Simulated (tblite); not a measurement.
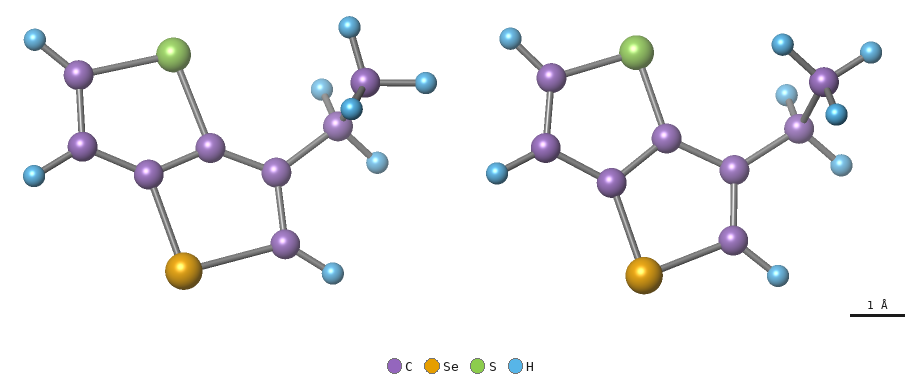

Two geometries of C8H8SSe, drawn at one scale. One is the start of a relaxation, the other its converged end. Style: ball-and-stick. Shown at a tilt.

All numbers below come from GFN2-xTB geometry optimisation, gas phase in tblite 0.8.0. 

### Which geometry has the lower energy?

The right one is the relaxed one. The atom that moves furthest after the best rigid fit is an H atom (0.69 Å). Largest moves by element: H 0.69 Å, C 0.25 Å, Se 0.09 Å, S 0.08 Å. Some distances before and after: C–S 1.902 → 1.728 Å, C–Se 2.039 → 1.871 Å, C–S 1.879 → 1.730 Å, C–Se 1.953 → 1.867 Å. Bond angles that change, for instance: C–C–C 133.9° → 113.5°, C–C–C 136.5° → 116.7°, C–C–S 93.2° → 110.9°. Among other motions, torsion angles change about C–C by about 40°. Over 70 geometry steps the energy falls by 250.4 kJ/mol.

Cost: the GFN2-xTB geometry optimisation behind this (18 atoms in its input) took 0.54 s of wall time on one thread of Intel Xeon 6975P-C, with a peak memory of 0.18 GiB. The host was shared with other jobs, which can slow a run.
